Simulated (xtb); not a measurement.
## CH6N2Si: frequency calculation (part 1 of 2)

System: CH6N2Si.
Method: GFN2-xTB (xtb 6.7.1).

The geometry was optimised with GFN2-xTB.

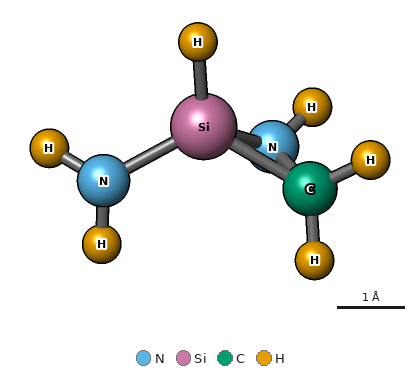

Figure 1. The input geometry (ball-and-stick view, seen at a tilt).

Key numbers

```tsv
quantity	value
outcome	converged
electrons treated	24
total energy	−12.737519 hartree
dispersion energy	−0.004960 hartree
basis functions	28
HOMO	−9.22 eV
LUMO	−4.70 eV
zero-point energy	0.075048 hartree
dipole moment	1.23 D
wavenumbers, lowest and highest	150 and 3501 cm⁻¹
hardware	1 thread of Arm Neoverse V1, 24 GiB of memory available, shared host
peak memory	0.072 GiB
```

Input (struc.tmol)
```
$coord
     -3.199759863261      1.366536549762      0.505709608211  n
      0.028875015184      1.070189698898      0.642015553580  si
      1.587936862523     -2.070572914752      0.378720012636  c
      1.580850389556     -0.348068654895     -1.857657472291  n
     -4.178449023205     -0.066575051371     -0.279773952751  h
     -3.911733077975      3.026415285849     -0.095261093942  h
      1.092507364430      3.078836288547      2.164681275759  h
      3.397670880293     -2.393451520406      1.279457969939  h
      0.587856002849     -3.821139607561      0.022072001136  h
      3.240464563986      0.012056452675     -2.719731633084  h
$end
```

File input.inp
```
$chrg 0
$spin 0
$end
```

Run as:
```bash
xtb struc.tmol --input input.inp --gfn2 --hess --json | tee out.txt
```

The program's output
```
* xtb version 6.7.1
   ID    Z sym.   atoms
    1    7 n      1, 4
    2   14 si     2
    3    6 c      3
    4    1 h      5-10

           -------------------------------------------------
          |                Calculation Setup                |
           -------------------------------------------------

          program call               : xtb struc.tmol --input input.inp --gfn2 --hess --json
          coordinate file            : struc.tmol
          omp threads                :                     1

           -------------------------------------------------
          |                 G F N 2 - x T B                 |
           -------------------------------------------------

      * Hamiltonian:
        H0-scaling (s, p, d)           1.850000    2.230000    2.230000
        zeta-weighting                 0.500000
      * Dispersion:
        s8                             2.700000
        a1                             0.520000
        a2                             5.000000
        s9                             5.000000
      * Repulsion:
        kExp                           1.500000    1.000000
        rExp                           1.000000
      * Coulomb:
        alpha                          2.000000
        third order                    shell-resolved
        anisotropic                    true
        a3                             3.000000
        a5                             4.000000
        cn-shift                       1.200000
        cn-exp                         4.000000
        max-rad                        5.000000

          ...................................................
          :                      SETUP                      :
          :.................................................:
          :  # basis functions                  28          :
          :  # atomic orbitals                  27          :
          :  # shells                           15          :
          :  # electrons                        24          :
          :  max. iterations                   250          :
          :  Hamiltonian                  GFN2-xTB          :
          :  restarted?                      false          :
          :  GBSA solvation                  false          :
          :  PC potential                    false          :
          :  electronic temp.          300.0000000     K    :
          :  accuracy                    1.0000000          :
          :  -> integral cutoff          0.2500000E+02      :
          :  -> integral neglect         0.1000000E-07      :
          :  -> SCF convergence          0.1000000E-05 Eh   :
          :  -> wf. convergence          0.1000000E-03 e    :
          :  Broyden damping             0.4000000          :
          :  net charge                          0          :
          :  unpaired electrons                  0          :
          ...................................................

 iter      E             dE          RMSdq      gap      omega  full diag
   1    -12.8547081 -0.128547E+02  0.502E+00    5.08       0.0  T
   2    -12.8882696 -0.335615E-01  0.278E+00    4.36       1.0  T
   3    -12.8897173 -0.144768E-02  0.203E+00    4.80       1.0  T
   4    -12.8940390 -0.432176E-02  0.932E-01    4.41       1.0  T
   5    -12.8961205 -0.208147E-02  0.581E-01    4.61       1.0  T
   6    -12.8968615 -0.741005E-03  0.184E-01    4.53       1.0  T
   7    -12.8968704 -0.891956E-05  0.663E-02    4.52       1.0  T
   8    -12.8968736 -0.314959E-05  0.263E-02    4.53       1.2  T
   9    -12.8968753 -0.173169E-05  0.444E-03    4.53       7.1  T
  10    -12.8968753  0.191754E-08  0.219E-03    4.53      14.5  T
  11    -12.8968753 -0.275933E-07  0.391E-04    4.53      81.0  T
  12    -12.8968753  0.236264E-09  0.249E-04    4.53     126.9  T

   *** convergence criteria satisfied after 12 iterations ***

         #    Occupation            Energy/Eh            Energy/eV
      -------------------------------------------------------------
         1        2.0000           -0.7320980             -19.9214
       ...           ...                  ...                  ...
         6        2.0000           -0.4949260             -13.4676
         7        2.0000           -0.4716244             -12.8336
         8        2.0000           -0.4458535             -12.1323
         9        2.0000           -0.4278742             -11.6430
        10        2.0000           -0.3953737             -10.7587
        11        2.0000           -0.3753590             -10.2140
        12        2.0000           -0.3390048              -9.2248 (HOMO)
        13                         -0.1725982              -4.6966 (LUMO)
        14                         -0.1280243              -3.4837
        15                         -0.0993398              -2.7032
        16                         -0.0863654              -2.3501
        17                         -0.0142163              -0.3868
       ...                                ...                  ...
        27                          0.8074879              21.9729
      -------------------------------------------------------------
                  HL-Gap            0.1664066 Eh            4.5282 eV
             Fermi-level           -0.2558015 Eh           -6.9607 eV

 SCC (total)                   0 d,  0 h,  0 min,  0.004 sec
 SCC setup                      ...        0 min,  0.000 sec (  1.509%)
 Dispersion                     ...        0 min,  0.000 sec (  1.062%)
 classical contributions        ...        0 min,  0.000 sec (  0.191%)
 integral evaluation            ...        0 min,  0.001 sec ( 12.583%)
 iterations                     ...        0 min,  0.002 sec ( 59.202%)
 molecular gradient             ...        0 min,  0.001 sec ( 23.902%)
 printout                       ...        0 min,  0.000 sec (  1.232%)

         :::::::::::::::::::::::::::::::::::::::::::::::::::::
         ::                     SUMMARY                     ::
         :::::::::::::::::::::::::::::::::::::::::::::::::::::
         :: total energy             -12.737519312911 Eh    ::
         :: gradient norm              0.000041629237 Eh/a0 ::
         :: HOMO-LUMO gap              4.528154986038 eV    ::
         ::.................................................::
         :: SCC energy               -12.896871620577 Eh    ::
         :: -> isotropic ES            0.036559455957 Eh    ::
         :: -> anisotropic ES          0.004640195217 Eh    ::
         :: -> anisotropic XC          0.007964266933 Eh    ::
         :: -> dispersion             -0.004960420834 Eh    ::
         :: repulsion energy           0.159352307666 Eh    ::
         :: add. restraining           0.000000000000 Eh    ::
         :: total charge               0.000000000000 e     ::
         :::::::::::::::::::::::::::::::::::::::::::::::::::::

           -------------------------------------------------
          |                Numerical Hessian                |
           -------------------------------------------------
step length          :   0.00500
SCC accuracy         :   0.30000
Hessian scale factor :   1.00000
frozen atoms in %    :   0.00000    0
RMS gradient         :   0.00004
estimated CPU  time      0.00 min

writing file <hessian>, containing the non-mass-weighted Hessian matrix in atomic units (Eₕ/Bohr²).

 projected vibrational frequencies (cm⁻¹)
eigval :       -0.00    -0.00    -0.00    -0.00     0.00     0.00
eigval :      149.96   183.26   223.15   489.22   534.41   577.74
eigval :      652.08   714.21   738.46   768.14   835.00   927.21
eigval :      988.01  1058.10  1123.38  1188.57  1464.72  1516.05
eigval :     2375.34  3014.20  3019.18  3434.02  3467.16  3500.77
           -------------------------------------------------
          |                Property Printout                |
           -------------------------------------------------

    * Orbital Energies and Occupations

         #    Occupation            Energy/Eh            Energy/eV
      -------------------------------------------------------------
         1        2.0000           -0.7320980             -19.9214
         2        2.0000           -0.5889210             -16.0254
         3        2.0000           -0.5556568             -15.1202
         4        2.0000           -0.5431046             -14.7786
         5        2.0000           -0.5127287             -13.9521
         6        2.0000           -0.4949251             -13.4676
         7        2.0000           -0.4716234             -12.8335
         8        2.0000           -0.4458531             -12.1323
         9        2.0000           -0.4278738             -11.6430
        10        2.0000           -0.3953735             -10.7587
        11        2.0000           -0.3753580             -10.2140
        12        2.0000           -0.3390043              -9.2248 (HOMO)
        13                         -0.1725993              -4.6967 (LUMO)
        14                         -0.1280250              -3.4837
        15                         -0.0993404              -2.7032
        16                         -0.0863662              -2.3501
        17                         -0.0142166              -0.3869
        18                          0.0386362               1.0513
        19                          0.1103028               3.0015
        20                          0.1672489               4.5511
        21                          0.2064630               5.6181
        22                          0.2397254               6.5233
        23                          0.2840112               7.7283
       ...                                ...                  ...
        27                          0.8074873              21.9728
      -------------------------------------------------------------
                  HL-Gap            0.1664050 Eh            4.5281 eV
             Fermi-level           -0.2558018 Eh           -6.9607 eV

     #   Z          covCN         q      C6AA      α(0)
     1   7          2.541    -0.403    30.475     8.198
     2  14          3.444     0.476   104.070    19.902
     3   6          3.635    -0.093    22.704     6.857
     4   7          2.585    -0.350    29.024     8.001
     5   1          0.861     0.162     1.319     1.799
     6   1          0.861     0.144     1.439     1.879
     7   1          0.922    -0.066     4.509     3.321
     8   1          0.925    -0.009     3.227     2.809
     9   1          0.925     0.015     2.812     2.622
    10   1          0.860     0.124     1.593     1.977

 Mol. C6AA /au·bohr⁶  :       1209.642554
 Mol. C8AA /au·bohr⁸  :      37306.702700
 Mol. α(0) /au        :         57.366339
```

The xtb run behind this (10 atoms in its input) took 0.2 s (wall time) on one thread of Arm Neoverse V1. The machine was shared with other jobs, which can slow a run.
